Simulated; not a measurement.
# RhCl3 monolayer in a perpendicular field

What dipole does a perpendicular field induce in the RhCl3 monolayer, and does the gap follow? A positive field points along +c.

Main program and level: unnamed code; plane-wave DFT, PBE-D3(BJ), built-in PAW.

## (1) The starting structure

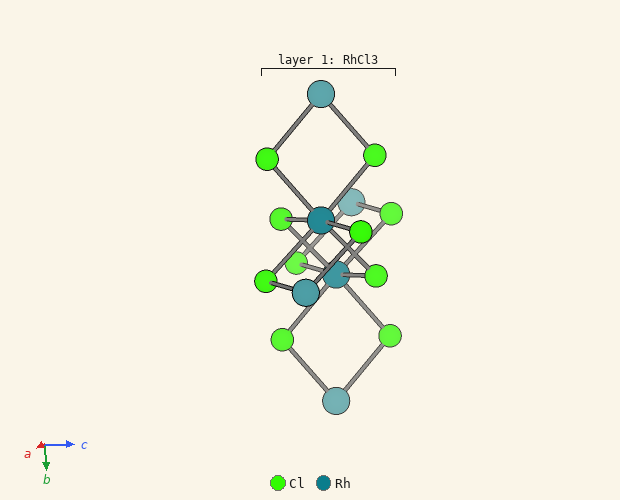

Start, viewed from the side, with the c axis across the page; chlorine green, rhodium blue. Some periodic images of atoms are drawn too.

The cell holds 8 atoms: 6 Cl and 2 Rh. Its edges and angles: a = 6.052 Å, b = 6.052 Å, c = 36.559 Å, α = 90.0°, β = 90.0°, γ = 120.0°. Vacuum lies along c.

## (2) Relaxation

The starting cell is a guess, so the in-plane lattice and the atoms are relaxed first, with the slab cut off from its images along the normal.

The input, input.yaml:

```yaml
crystal:
  lattice:
    - [6.0515, 0.0, 0.0]
    - [-3.02575, 5.240752731, 0.0]
    - [0.0, 0.0, 36.5594840013]
  atoms:
    - { symbol: Cl, position: [0.64, 0.0, 0.4622603535] }
    - { symbol: Cl, position: [0.0, 0.64, 0.4622603535] }
    - { symbol: Cl, position: [0.36, 0.36, 0.4622603535] }
    - { symbol: Rh, position: [0.3333333333, 0.6666666667, 0.5] }
    - { symbol: Rh, position: [0.6666666667, 0.3333333333, 0.5] }
    - { symbol: Cl, position: [0.36, 0.0, 0.5377396465] }
    - { symbol: Cl, position: [0.0, 0.36, 0.5377396465] }
    - { symbol: Cl, position: [0.64, 0.64, 0.5377396465] }
  periodic: [true, true, false]
kpoints:
  mp_grid: { grid: [6, 6, 1] }
hamiltonian:
  xc: pbe
  dispersion: d3bj
scf:
  occupations: { method: fermi_dirac, width: 0.05 }
  convergence: { dr2_threshold: 1.0e-09 }
relax:
  f_tol: 0.004
  max_steps: 90
  cell: {}
output:
  write_potential: true
  write_density: true
  volumetric_format: npy
```

Launch:

```console
> dft run input.yaml --threads 2 --pin off --max-ram 3072MiB --backend cpu --events-out ev --progress --plain --runs-dir out
```

Numbers of over 12 decimals in the logs are rounded to 6 here.

Log:

```text
Warning: relax.cell: scf.convergence.dr2_threshold = 1e-9 eV is looser than the 4.91387113866e-10 eV advised for a relaxation that steers and ends on the stress (1e-10 eV for each atom of the cell: 8, times the square of relax.cell.stress_2d_tol = 0.05 N/m over 12.8 Å (the atoms' height at the walk's start and 5 Å past either face), 3.919e-2 GPa, over a crystal's default 0.05). What an SCF threshold leaves in a stress goes as its square root, and in the free energy as the threshold itself, and one threshold admits the most on a small cell: [figures from the program's tests cut] Set scf.convergence.dr2_threshold to 4.91387113866e-10 eV or tighter. [rest of the remark cut]
Engine: dft, x86_64-unknown-linux-gnu
Pseudopotentials: kind: paw
Pseudopotential: Cl, paw, valence charge 7, recommended cutoff 420 eV (normal), Cl.paw
Pseudopotential: Rh, paw, valence charge 17, recommended cutoff 420 eV (normal), Rh.paw
Functional definition: PBE
  parameter kappa = 0.804
  parameter beta = 0.066725
  exchange = pbe_x(kappa = kappa, mu = beta*pi^2/3)
  correlation = pbe_c(beta = beta)
Crystal: 8 atoms, lattice volume = 1159.463 Å³
Basis set: ecut = 420 eV, 22605 PW (Γ), exchange–correlation on 90×90×500 points (8 copies of the dense FFT grid, shifted against one another)
Bands: 46, of which v1, the nominal top of the filled ones, is band 38 counted from 1 (37 counted from 0)
Symmetry: 12 space group operations
Space group: P-31m (ITA 162), of the structure as read, at distance tolerance 1.1e-4 Å
k-points: 7 of 36
Non-local potential: Cl, projectors of the file, l = 0: 2, l = 1: 2, l = 2: 2
Non-local potential: Rh, projectors of the file, l = 0: 3, l = 1: 2, l = 2: 2, l = 3: 1
PAW form: soft (Blöchl's): semilocal exchange-correlation on the pseudo side does not see the compensation charge
PAW one-centre angular grid: Cl, 110 points (default); XC on 64 Gauss nodes
PAW one-centre angular grid: Rh, 590 points (default); XC on 64 Gauss nodes
Initial density: superposition of atomic densities (neutral atoms: chi_scale 0, normalization atom), corrected by the library's trained network
Initial wavefunctions: pseudopotential atomic-orbital guess
Functional: x = pbe(κ = 0.804, μ = 0.219515), c = pbe(β = 0.066725)
SCF iter   1: F=—  HF=-19289.199689 eV  |F-HF|=—  |Δ(HF+E_count)|=         —  Δρ=1.33e-3  dr2=2.56e-2  ethr=1.77e-3  ⟨swp⟩=19.0  Hψ=2147  notcnv=0
preconditioner: auto → Resta (q_TF=auto, 1.732 Å⁻¹)  ε∞=1.8  [insulator: Δε(μ)=1.567 eV  Ē_g=9.412 eV  σ=0.050 eV  W_gap=1.00  n_scr=110 (ndim 8)  ℏωp=8.4 eV  f_vac=0.820  D(μ)=0.00/eV (n_scr^D=0)  ε∞_Penn≈1.8  vacuum switching on, ρ_ref=6.4e-3 e/Å³]
SCF iter   2: F=—  HF=-19289.202317 eV  |F-HF|=—  |Δ(HF+E_count)|=   2.63e-3  Δρ=1.28e-3  dr2=2.59e-2  ethr=3.37e-5  ⟨swp⟩=4.9  Hψ=898  notcnv=0
SCF iter   3: F=—  HF=-19289.199032 eV  |F-HF|=—  |Δ(HF+E_count)|=   3.28e-3  Δρ=3.80e-4  dr2=2.75e-3  ethr=3.37e-5  ⟨swp⟩=2.3  Hψ=551  notcnv=0
SCF iter   4: F=—  HF=-19289.199228 eV  |F-HF|=—  |Δ(HF+E_count)|=   1.96e-4  Δρ=9.44e-5  dr2=1.36e-4  ethr=3.62e-6  ⟨swp⟩=3.3  Hψ=645  notcnv=0
SCF iter   5: F=—  HF=-19289.199295 eV  |F-HF|=—  |Δ(HF+E_count)|=   6.72e-5  Δρ=2.89e-5  dr2=1.29e-5  ethr=1.79e-7  ⟨swp⟩=2.7  Hψ=713  notcnv=0
SCF iter   6: F=—  HF=-19289.199270 eV  |F-HF|=—  |Δ(HF+E_count)|=   2.57e-5  Δρ=8.09e-6  dr2=8.01e-7  ethr=1.69e-8  ⟨swp⟩=2.3  Hψ=568  notcnv=0
SCF iter   7: F=—  HF=-19289.199198 eV  |F-HF|=—  |Δ(HF+E_count)|=   7.17e-5  Δρ=2.35e-6  dr2=7.64e-8  ethr=1.05e-9  ⟨swp⟩=2.9  Hψ=679  notcnv=0
SCF iter   8: F=—  HF=-19289.199198 eV  |F-HF|=—  |Δ(HF+E_count)|=   2.14e-7  Δρ=4.11e-7  dr2=1.20e-9  ethr=1.01e-10  ⟨swp⟩=2.9  Hψ=642  notcnv=0
SCF iter   9: F=-19289.199198 eV  HF=-19289.199198 eV  |F-HF|=3.20e-10  |Δ(HF+E_count)|=   2.18e-8  Δρ=1.08e-7  dr2=2.23e-10  ethr=1.32e-12  ⟨swp⟩=10.7  Hψ=2442  notcnv=0
SCF 1 converged in 9 iterations: F = -19289.199198 eV  dr2 = 2.23e-10
  greatest PAW one-centre occupation: 1.000 electrons in one spin orbital (limit 2), on the Rh atom at site 4 (counted from 0), in its partial waves of l = 0
relax step   1: F+E_penalty+E_count = -19289.19919799 eV  Δ(F+E_penalty+E_count) = +0.000e0 eV  max|allowed force component| = 4.679e-1 eV/Å  Δτ_max = 0.0000 Å  P = -1.286 N/m  Ω = 1159.463 Å³  fix = [c, alpha, beta]  reactions: c -0.000 N/m  (9 SCF iters, accepted)
Crystal: 8 atoms, lattice volume = 1147.200 Å³
Basis set: ecut = 420 eV, 22317 PW (Γ), exchange–correlation on 90×90×500 points (8 copies of the dense FFT grid, shifted against one another)
Initial density: handed on by an earlier stage of this run
Initial wavefunctions: those handed on with the density
iter 1 solved again at ethr=1.36e-4 eV; its pass at ethr=3.10e-3 eV (dr2=1.03e-1 eV) is discarded
SCF iter   1: F=—  HF=-19289.314950 eV  |F-HF|=—  |Δ(HF+E_count)|=         —  Δρ=5.02e-3  dr2=1.03e-1  ethr=1.36e-4  ⟨swp⟩=3.4  Hψ=1833  notcnv=0
preconditioner: auto → Resta (q_TF=auto, 1.735 Å⁻¹)  ε∞=1.8  [insulator: Δε(μ)=1.732 eV  Ē_g=9.550 eV  σ=0.050 eV  W_gap=1.00  n_scr=110 (ndim 8)  ℏωp=8.5 eV  f_vac=0.827  D(μ)=0.00/eV (n_scr^D=0)  ε∞_Penn≈1.8  vacuum switching on, ρ_ref=6.6e-3 e/Å³]
SCF iter   2: F=—  HF=-19289.289519 eV  |F-HF|=—  |Δ(HF+E_count)|=   2.54e-2  Δρ=2.14e-3  dr2=1.95e-2  ethr=1.36e-4  ⟨swp⟩=3.0  Hψ=510  notcnv=0
SCF iter   3: F=—  HF=-19289.287763 eV  |F-HF|=—  |Δ(HF+E_count)|=   1.76e-3  Δρ=9.10e-4  dr2=1.45e-2  ethr=2.57e-5  ⟨swp⟩=3.1  Hψ=709  notcnv=0
SCF iter   4: F=—  HF=-19289.285680 eV  |F-HF|=—  |Δ(HF+E_count)|=   2.08e-3  Δρ=3.26e-4  dr2=1.55e-3  ethr=1.91e-5  ⟨swp⟩=2.4  Hψ=571  notcnv=0
SCF iter   5: F=—  HF=-19289.285492 eV  |F-HF|=—  |Δ(HF+E_count)|=   1.88e-4  Δρ=8.21e-5  dr2=6.62e-5  ethr=2.04e-6  ⟨swp⟩=2.6  Hψ=451  notcnv=0
SCF iter   6: F=—  HF=-19289.285531 eV  |F-HF|=—  |Δ(HF+E_count)|=   3.95e-5  Δρ=1.17e-5  dr2=1.29e-6  ethr=8.72e-8  ⟨swp⟩=2.4  Hψ=613  notcnv=0
SCF iter   7: F=—  HF=-19289.285438 eV  |F-HF|=—  |Δ(HF+E_count)|=   9.30e-5  Δρ=2.51e-6  dr2=6.56e-8  ethr=1.70e-9  ⟨swp⟩=2.9  Hψ=703  notcnv=0
SCF iter   8: F=—  HF=-19289.285438 eV  |F-HF|=—  |Δ(HF+E_count)|=   5.60e-8  Δρ=7.72e-7  dr2=5.21e-9  ethr=8.63e-11  ⟨swp⟩=2.9  Hψ=594  notcnv=0
SCF iter   9: F=-19289.285438 eV  HF=-19289.285438 eV  |F-HF|=9.90e-10  |Δ(HF+E_count)|=   1.13e-8  Δρ=1.18e-7  dr2=1.48e-10  ethr=1.32e-12  ⟨swp⟩=10.7  Hψ=2485  notcnv=0
SCF 2 converged in 9 iterations: F = -19289.285438 eV  dr2 = 1.48e-10
[...]
SCF iter   4: F=—  HF=-19289.316907 eV  |F-HF|=—  |Δ(HF+E_count)|=   3.28e-4  Δρ=1.23e-4  dr2=2.22e-4  ethr=2.87e-6  ⟨swp⟩=2.0  Hψ=482  notcnv=0
SCF iter   5: F=—  HF=-19289.316881 eV  |F-HF|=—  |Δ(HF+E_count)|=   2.64e-5  Δρ=3.03e-5  dr2=7.01e-6  ethr=2.92e-7  ⟨swp⟩=2.7  Hψ=531  notcnv=0
SCF iter   6: F=—  HF=-19289.316840 eV  |F-HF|=—  |Δ(HF+E_count)|=   4.13e-5  Δρ=5.97e-6  dr2=4.10e-7  ethr=9.22e-9  ⟨swp⟩=2.6  Hψ=646  notcnv=0
SCF iter   7: F=—  HF=-19289.316840 eV  |F-HF|=—  |Δ(HF+E_count)|=   1.07e-7  Δρ=1.17e-6  dr2=9.90e-9  ethr=5.39e-10  ⟨swp⟩=2.6  Hψ=590  notcnv=0
SCF iter   8: F=-19289.316840 eV  HF=-19289.316840 eV  |F-HF|=1.91e-9  |Δ(HF+E_count)|=   1.26e-8  Δρ=2.00e-7  dr2=5.69e-10  ethr=1.32e-12  ⟨swp⟩=11.1  Hψ=2629  notcnv=0
SCF 3 converged in 8 iterations: F = -19289.316840 eV  dr2 = 5.69e-10
relax step   3: F+E_penalty+E_count = -19289.31683964 eV  Δ(F+E_penalty+E_count) = -3.140e-2 eV  max|allowed force component| = 1.516e-2 eV/Å  Δτ_max = 0.0535 Å  P = -0.167 N/m  Ω = 1146.171 Å³  energy of the carried Pulay correction = +3.535e-4 eV  fix = [c, alpha, beta]  reactions: c -0.000 N/m  (8 SCF iters, accepted)
[...]
relax step   4: F+E_penalty+E_count = -19289.31829231 eV  Δ(F+E_penalty+E_count) = -1.453e-3 eV  max|allowed force component| = 2.842e-3 eV/Å  Δτ_max = 0.0053 Å  P = -0.084 N/m  Ω = 1141.080 Å³  energy of the carried Pulay correction = +4.900e-4 eV  fix = [c, alpha, beta]  reactions: c -0.000 N/m  (8 SCF iters, accepted)
[...]
relax step   5: F+E_penalty+E_count = -19289.31860127 eV  Δ(F+E_penalty+E_count) = -3.090e-4 eV  max|allowed force component| = 9.908e-4 eV/Å  Δτ_max = 0.0022 Å  P = +0.002 N/m  Ω = 1137.815 Å³  energy of the carried Pulay correction = +5.778e-4 eV  fix = [c, alpha, beta]  reactions: c +0.000 N/m  (7 SCF iters, accepted)
Initial wavefunctions: pseudopotential atomic-orbital guess (no wavefunctions were taken with the density)
iter 1 solved again at ethr=5.52e-7 eV; its pass at ethr=3.10e-3 eV (dr2=4.19e-4 eV) is discarded
SCF iter   1: F=—  HF=-19289.318066 eV  |F-HF|=—  |Δ(HF+E_count)|=         —  Δρ=1.40e-5  dr2=3.18e-7  ethr=5.52e-7  ⟨swp⟩=5.3  Hψ=3329  notcnv=0  defer=1
eigensolver tolerance schedule: the retry pair's looser diagonalisation over-reported the residual by 1318.53 of it (diagonalisation noise at 0.31 of the residual, at the tolerance the schedule requests for it); recorded, not acted on — ethr = c·dr2/N_el stays at c = 1.0e-1
preconditioner: auto → Resta (q_TF=auto, 1.738 Å⁻¹)  ε∞=1.8  [insulator: Δε(μ)=1.735 eV  Ē_g=9.592 eV  σ=0.050 eV  W_gap=1.00  n_scr=110 (ndim 8)  ℏωp=8.5 eV  f_vac=0.825  D(μ)=0.00/eV (n_scr^D=0)  ε∞_Penn≈1.8  vacuum switching on, ρ_ref=6.7e-3 e/Å³]
SCF iter   2: F=—  HF=-19289.318015 eV  |F-HF|=—  |Δ(HF+E_count)|=   5.15e-5  Δρ=6.34e-6  dr2=9.09e-8  ethr=4.18e-10  ⟨swp⟩=4.3  Hψ=984  notcnv=0
SCF iter   3: F=—  HF=-19289.318015 eV  |F-HF|=—  |Δ(HF+E_count)|=   5.59e-8  Δρ=2.99e-6  dr2=8.29e-8  ethr=1.20e-10  ⟨swp⟩=3.0  Hψ=600  notcnv=0
SCF iter   4: F=—  HF=-19289.318015 eV  |F-HF|=—  |Δ(HF+E_count)|=   2.82e-9  Δρ=1.11e-6  dr2=6.86e-9  ethr=1.09e-10  ⟨swp⟩=3.0  Hψ=620  notcnv=0
iter 5 met the thresholds in force, and the SCF goes on: an eigenvalue changes by 1.26 meV, over its tolerance of 1.04 meV (output.eigenvalues, Limitations)
SCF iter   5: F=-19289.318015 eV  HF=-19289.318015 eV  |F-HF|=1.09e-9  |Δ(HF+E_count)|=   3.96e-9  Δρ=3.27e-7  dr2=2.67e-10  ethr=1.32e-12  ⟨swp⟩=27.6  Hψ=3117  notcnv=0
SCF iter   6: F=-19289.318015 eV  HF=-19289.318015 eV  |F-HF|=9.82e-11  |Δ(HF+E_count)|=   1.15e-9  Δρ=5.67e-8  dr2=9.96e-12  ethr=1.00e-12  ⟨swp⟩=18.9  Hψ=2001  notcnv=0
SCF 6 converged in 6 iterations: F = -19289.318015 eV  dr2 = 9.96e-12
relax step   6: F+E_penalty+E_count = -19289.31801484 eV  Δ(F+E_penalty+E_count) = +5.864e-4 eV  max|allowed force component| = 1.042e-3 eV/Å  Δτ_max = 0.0000 Å  P = +0.002 N/m  Ω = 1137.815 Å³  fix = [c, alpha, beta]  reactions: c +0.000 N/m  stress off target by 2.28e-3 N/m on what of the cell is left free  SCF on the basis re-selected at this cell (its energy is not comparable with the rows above)  (6 SCF iters)
basis re-selected at this cell: Δ(F+E_penalty+E_count) = +5.864e-4 eV, ΔP = +0.000 N/m vs the last step (what re-selecting the basis moved, of the pressure what is left beyond the Pulay correction that the steps carried, after the strain that the cell walked since its last selection, with what the two solves' SCF thresholds leave and, on support functions, any second-order correction that the steps lacked; it is no m [...]
SCF converged after 6 iterations
an eigenvalue changed by more than its tolerance at an iteration that met the thresholds in force, so the SCF went on 1 time: the last check found none over its tolerance
Free energy (F): -19289.318015 eV
Harris-Foulkes:  -19289.318015 eV  (|F-HF|=9.82e-11)
Internal energy: -19289.318015 eV  (E = F + TS)
E sigma→0 (E₀):  -19289.318015 eV
Entropy (-TS):   -0.000000 eV (-0.000 meV/atom)
Fermi energy:    -5.721108 eV
--- Per-component energies (eV) ---
  E_band       = -1673.392900
  E_kinetic    = 2109.419228
  E_local      = -139469.771143  (includes V_loc(G=0)·N_el)
  E_nonlocal   = 881.919686
  E_hartree    = 68306.309470
  E_xc         = -1082.181897
  E_vxc        = -1283.515030  (∫ρ·V_xc dr)
  E_paw        = -11129.952910  (= ΣΔE_a)
  E_vpaw       = -524.066980  (= ΣTr[D̂ρ^β])
  E_aug_tail   = 0.002254  (compensation charges beyond the density's cutoff)
  E_ewald      = 61096.374130
  E_disp       = -1.436834  (pairwise vdW)
  E_smearing   = -0.000000  (= −TS)
  E_closure    = -0.000000  (closes the sum)
  Σ components = -19289.318015   (vs F -19289.318015, Δ=0.00e0)
--- Forces (eV/Å), atoms counted from 1 ---
  atom   1  Cl    -0.00012242     0.00000000    -0.00104210
  atom   2  Cl     0.00006121    -0.00010602    -0.00104210
  atom   3  Cl     0.00006121     0.00010602    -0.00104210
  atom   4  Rh    -0.00000000     0.00000000    -0.00000000
  atom   5  Rh    -0.00000000    -0.00000000     0.00000000
  atom   6  Cl     0.00012242    -0.00000000     0.00104210
  atom   7  Cl    -0.00006121     0.00010602     0.00104210
  atom   8  Cl    -0.00006121    -0.00010602     0.00104210
  max |Σ_I F_I| component: 4.12e-18 eV/Å
--- 2D stress c σ (N/m, compression-positive) ---
        0.002283       0.000000      -0.000000
        0.000000       0.002283       0.000000
       -0.000000       0.000000       0.000000
  P = ½ c Tr σ = 0.0023 N/m
--- Band table (eV; the first three rows and the last of 7) ---
  k-point 0: bands = [... 34 lower, -7.2002, -6.9644, -6.7460, -6.7460, -4.7786, -4.7786, -4.4876, -4.4876, ... 4 higher]
  k-point 1: bands = [... 34 lower, -7.1010, -6.8706, -6.7721, -6.7121, -4.7839, -4.7592, -4.6166, -4.5115, ... 4 higher]
  k-point 2: bands = [... 34 lower, -7.1132, -6.8276, -6.7291, -6.6051, -4.7823, -4.7769, -4.6775, -4.5888, ... 4 higher]
  k-point 6: bands = [... 34 lower, -7.0395, -6.8939, -6.6993, -6.6993, -4.8066, -4.7050, -4.7050, -4.4888, ... 4 higher]
  the weakly bound empty levels are not read free of the cell's end (no_gap_told)
--- Relaxed structure (5 steps of the walk, 5 accepted, 1 SCFs on fresh bases) ---
  F+E_penalty+E_count = -19289.31801484 eV   max|allowed force component| = 1.042e-3 eV/Å   (the final SCF, on the basis selected at the relaxed cell)
  cell:  # Å, volume = 1137.8150 Å³
    - [5.994742, 0.0, 0]
    - [-2.997371, 5.191599, 0]
    - [0, 0, 36.5594840013]
  atoms:
    - { symbol: Cl, position: [0.649504, -5.120257555805716e-19, 0.464025] }
    - { symbol: Cl, position: [-5.551115123125783e-17, 0.649504, 0.464025] }
    - { symbol: Cl, position: [0.350496, 0.350496, 0.464025] }
    - { symbol: Rh, position: [0.333333, 0.666667, 0.5] }
    - { symbol: Rh, position: [0.666667, 0.333333, 0.5] }
    - { symbol: Cl, position: [0.350496, -5.120257555805771e-19, 0.535975] }
    - { symbol: Cl, position: [0, 0.350496, 0.535975] }
    - { symbol: Cl, position: [0.649504, 0.649504, 0.535975] }
```

Wall time 62 s (2 threads of Intel Xeon Platinum 8488C (Sapphire Rapids), shared host); peak memory 1.4 GiB; 2 min of CPU time.

The steps of the relaxation:

```tsv
step	energy less that of the first step (eV)	largest force component (eV/Å)	volume (Å³)
1	0.0000	0.4679	1159.46
2	-0.0862	0.2150	1147.20
3	-0.1176	0.0152	1146.17
4	-0.1191	0.0028	1141.08
5	-0.1194	0.0010	1137.82
6*	-0.1188	0.0010	1137.82
```

Relaxation steps marked * repeat the geometry before them on a plane-wave basis chosen anew for their cell, so energy and pressure can jump there.

Forces are held to the 12 operations that the run works with; a distortion that breaks them can't arise in this run.

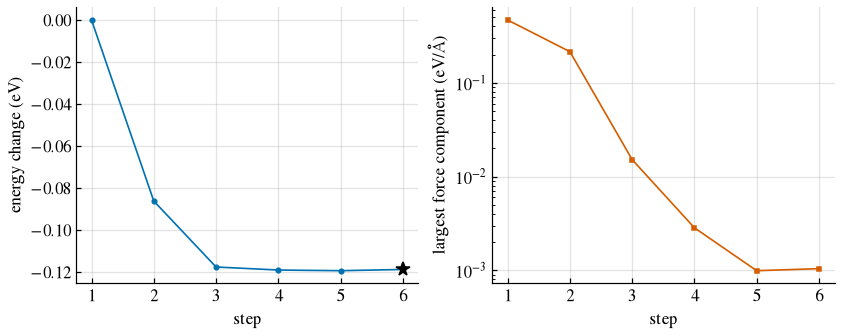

Energy and largest force along the relaxation. Stars mark steps on a basis chosen anew.

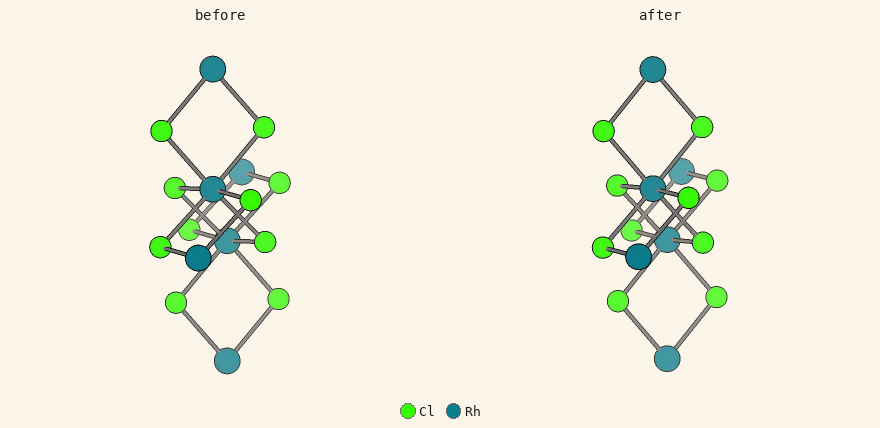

The structure before and after the relaxation, drawn at the same scale.

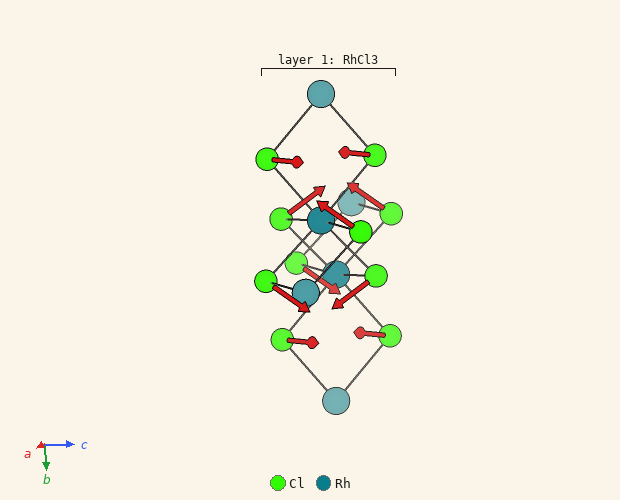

Displacements in the relaxation, exaggerated, measured against the changing cell; the longest in the cell stands for 0.09 Å. Some periodic images of atoms are drawn too.

```tsv
cell as run	before	after	change
a (Å)	6.052	5.995	-0.9 %
b (Å)	6.052	5.995	-0.9 %
```

The atoms that moved most (Å, along periodic axes as changes of fractional coordinates times the final cell, across vacuum about the mean position):

```tsv
atom	dx	dy	dz	length
Cl6	-0.057	0.000	-0.064	0.086
Cl7	0.028	-0.049	-0.064	0.086
Cl8	0.028	0.049	-0.064	0.086
Cl1	0.057	0.000	0.064	0.086
Cl3	-0.028	-0.049	0.064	0.086
Cl2	-0.028	0.049	0.064	0.086
```

The lattice constant a goes from 6.052 to 5.995 Å.

(Part 1 of 2 ends here.)

[Logs are printed without paths, hosts, clocks, repeated set-up lines and the standing remarks that a program may print on its own settings, such as how far it seeks lower states.]

[Hosts, paths, dates, database ids (printed as entryN), source tags and the programs' standing remarks are cut or masked in the printed files.]

[Maps of the electrostatic potential energy from the program leave out the sawtooth potential of an applied field or a dipole correction, so their vacuum need not be flat; planar profiles and work functions include it.]
